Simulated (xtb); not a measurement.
# C2H7FSeSi (SMILES FC[Se]C[SiH3]) at GFN2-xTB

Wanted: a structure relaxation of C2H7FSeSi. 

Program for the calculation: xtb 6.7.1.

1 further run of the same task is left out (set aside as unsound or not needed).

## (1) Starting point

C2H7FSeSi has 12 atoms, charge 0, and is taken as a singlet. As SMILES, `FC[Se]C[SiH3]`. All atoms were displaced at random from a relaxed shape. The run starts from this shape.

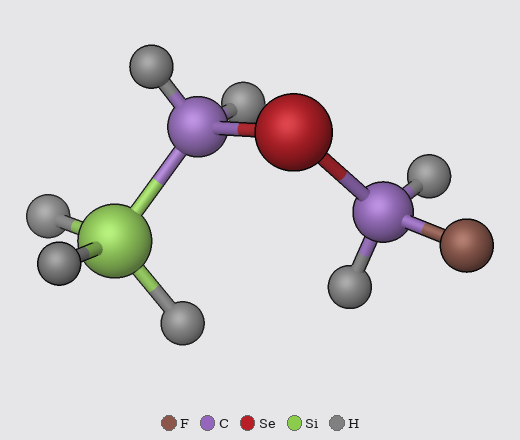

Viewed from a chosen angle; fluorine brown, carbon purple, selenium red, silicon green, hydrogen grey.

## (2) A structure relaxation at GFN2-xTB

File .CHRG:

```
0
```

File .UHF:

```
0
```

File detailed.inp:

```
$opt
   engine=inertial
$end
```

File geom.xyz:

```xyz
12
start
F     -2.58116000     0.68114000     1.94246000
C     -1.72970000     0.37665000     0.77936000
Se    -0.66768000    -1.18832000     1.09965000
C      0.33209000    -0.94358000    -0.56556000
Si     1.74428000     0.36334000    -0.52293000
H     -2.55714000     0.31264000     0.07026000
H     -1.12609000     1.39296000     0.59135000
H      0.78174000    -1.88688000    -0.73562000
H     -0.45560000    -0.82358000    -1.28542000
H      1.08209000     1.64694000    -0.23155000
H      2.73214000     0.05668000     0.56660000
H      2.35351000     0.31956000    -1.88653000
```

The run is started by

```bash
xtb geom.xyz --gfn 2 --opt normal --input detailed.inp | tee run.log
```

Output:

```text
* xtb version 6.7.1
[...]
          :  # basis functions                  39          :
[...]
          :  # electrons                        32          :
[...]
          :  Hamiltonian                  GFN2-xTB          :
[...]
          :  net charge                          0          :
          :  unpaired electrons                  0          :
[...]
   *** convergence criteria satisfied after 13 iterations ***
[...]
   *** GEOMETRY OPTIMIZATION CONVERGED AFTER 72 CYCLES ***
[...]
   *** convergence criteria satisfied after 3 iterations ***
[...]
         ::                     SUMMARY                     ::
         :::::::::::::::::::::::::::::::::::::::::::::::::::::
         :: total energy             -17.462577137932 Eh    ::
         :: gradient norm              0.000868953986 Eh/a0 ::
         :: HOMO-LUMO gap              3.585357649176 eV    ::
         ::.................................................::
         :: SCC energy               -17.585730001002 Eh    ::
         :: -> isotropic ES            0.026585741330 Eh    ::
         :: -> anisotropic ES          0.002147497262 Eh    ::
         :: -> anisotropic XC          0.001198245219 Eh    ::
         :: -> dispersion             -0.008033761607 Eh    ::
         :: repulsion energy           0.123152863070 Eh    ::
         :: add. restraining           0.000000000000 Eh    ::
         :: total charge              -0.000000000000 e     ::
         :::::::::::::::::::::::::::::::::::::::::::::::::::::
[...]
        16        2.0000           -0.3643452              -9.9143 (HOMO)
        17                         -0.2325857              -6.3290 (LUMO)
[...]
     #   Z          covCN         q      C6AA      α(0)
     1   9 F        0.805    -0.218    11.417     3.991
     2   6 C        3.596     0.128    19.051     6.318
     3  34 Se       2.012    -0.186   242.042    27.109
     4   6 C        3.687    -0.132    23.260     6.904
     5  14 Si       3.689     0.453    98.395    19.001
     6   1 H        0.924     0.059     2.212     2.326
     7   1 H        0.924     0.058     2.219     2.330
     8   1 H        0.925     0.047     2.359     2.402
     9   1 H        0.925     0.035     2.520     2.483
    10   1 H        0.918    -0.086     5.111     3.536
    11   1 H        0.919    -0.069     4.580     3.347
    12   1 H        0.918    -0.089     5.206     3.568
[...]
     #   Z sym  total        # sym  WBO       # sym  WBO       # sym  WBO
 ---------------------------------------------------------------------------
     1   9 F    1.073 --     2 C    0.970
     2   6 C    3.892 --     3 Se   0.986     1 F    0.970     6 H    0.961
                             7 H    0.959
     3  34 Se   2.230 --     4 C    1.053     2 C    0.986
     4   6 C    3.946 --     3 Se   1.053     8 H    0.971     9 H    0.969
                             5 Si   0.855
     5  14 Si   3.587 --    11 H    0.903    10 H    0.898    12 H    0.897
                             4 C    0.855
     6   1 H    0.997 --     2 C    0.961
     7   1 H    0.997 --     2 C    0.959
     8   1 H    0.998 --     4 C    0.971
     9   1 H    0.999 --     4 C    0.969
    10   1 H    0.993 --     5 Si   0.898
[...]
molecular dipole:
                 x           y           z       tot (Debye)
 q only:        0.926       0.386      -1.093
   full:        0.609       0.405      -1.302       3.795
molecular quadrupole (traceless):
[...]
          | TOTAL ENERGY              -17.462577137932 Eh   |
          | GRADIENT NORM               0.000868953986 Eh/α |
          | HOMO-LUMO GAP               3.585357649176 eV   |
           -------------------------------------------------
[...]
```

Standard error:

```text
normal termination of xtb
```

Run time: 0.37 s. Hardware: 1 thread of INTEL XEON PLATINUM 8581C at 2.10GHz (Emerald Rapids), shared host.

Steps, from the record of the run:

| step | energy from the first frame kept (eV) |
| --- | --- |
| 0 | 0.0000 |
| 3 | -0.1366 |
| 6 | -0.3290 |
| 9 | -0.4309 |
| 12 | -0.4381 |
| 15 | -0.4526 |
| 18 | -0.4712 |
| 21 | -0.4869 |
| 24 | -0.4991 |
| 27 | -0.5114 |
| 30 | -0.5169 |
| 33 | -0.5178 |
| 36 | -0.5190 |
| 39 | -0.5204 |
| 42 | -0.5216 |
| 45 | -0.5226 |
| 48 | -0.5236 |
| 51 | -0.5243 |
| 54 | -0.5251 |
| 57 | -0.5258 |
| 60 | -0.5263 |
| 63 | -0.5264 |
| 66 | -0.5265 |
| 69 | -0.5265 |
| 72 | -0.5266 |

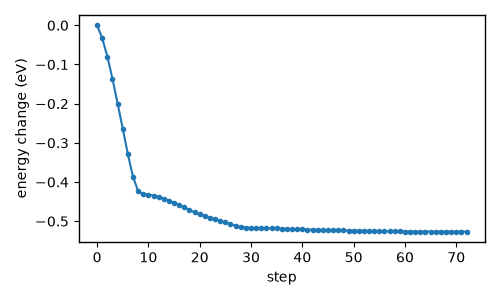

Energy along the run.

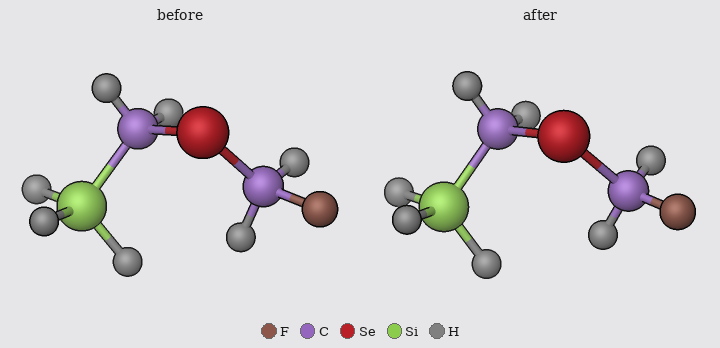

Before and after, at one scale.

After the run. Bond lengths: F1–C2 1.352 Å, C2–Se3 1.974 Å, Se3–C4 1.970 Å, C4–Si5 1.910 Å, C2–H6 1.095 Å, C2–H7 1.094 Å, C4–H8 1.089 Å, C4–H9 1.090 Å, Si5–H10 1.465 Å, Si5–H11 1.459 Å, Si5–H12 1.463 Å. Some angles: F1–C2–Se3 109.4°, C2–Se3–C4 95.5°, Se3–C4–Si5 114.0°, F1–C2–H6 108.3°, F1–C2–H7 108.5°, Se3–C2–H6 109.5°, Se3–C2–H7 109.4°, Se3–C4–H8 104.5°, Se3–C4–H9 106.8°, Si5–C4–H8 110.7°.

## (3) Results

Level: GFN2-xTB.

| quantity | value |
| --- | --- |
| total energy at the end | -17.46258 Eh |
| dipole moment | 3.79 D |
| HOMO energy | -9.91 eV |
| LUMO energy | -6.33 eV |
| HOMO–LUMO gap | 3.59 eV |
| dispersion energy | -21.09 kJ/mol |
| mean polarisability (D4 model) | 83.3 bohr³ |

At the final geometry: Bond lengths: F1–C2 1.352 Å, C2–Se3 1.974 Å, Se3–C4 1.970 Å, C4–Si5 1.910 Å, C2–H6 1.095 Å, C2–H7 1.094 Å, C4–H8 1.089 Å, C4–H9 1.090 Å, Si5–H10 1.465 Å, Si5–H11 1.459 Å, Si5–H12 1.463 Å. Some angles: F1–C2–Se3 109.4°, C2–Se3–C4 95.5°, Se3–C4–Si5 114.0°, F1–C2–H6 108.3°, F1–C2–H7 108.5°, Se3–C2–H6 109.5°, Se3–C2–H7 109.4°, Se3–C4–H8 104.5°, Se3–C4–H9 106.8°, Si5–C4–H8 110.7°. The optimisation took 72 steps and changed the energy by -0.527 eV.
